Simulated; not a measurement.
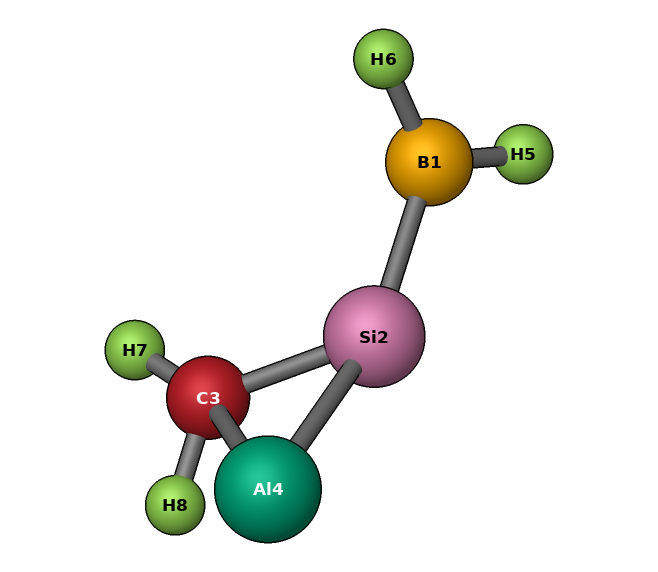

The questions are on Mulliken charges. The computed structure is the end point of a PBE-D4/def2-SVP optimisation. No frequency run is at hand to confirm it as a minimum. Properties computed with RKS PBE-D4/def2-SVP.

> Which atom carries the highest charge (most positive or least negative)?

Al4 (0.22 e).

> And the lowest?

C3 (−0.34 e).

Give the Mulliken charges atom by atom.

| atom | value (e) |
| --- | --- |
| B1 | −0.15 |
| Si2 | 0.06 |
| C3 | −0.34 |
| Al4 | 0.22 |
| H5 | 0.02 |
| H6 | 0.03 |
| H7 | 0.08 |
| H8 | 0.08 |

Mulliken values depend strongly on the basis set and can even reverse the polarity of a bond.

Run time: the run behind this (8 atoms in its input) needed 33 s of wall time on 2 threads of Arm Neoverse V1. The host was shared with other jobs. The program was a development build.
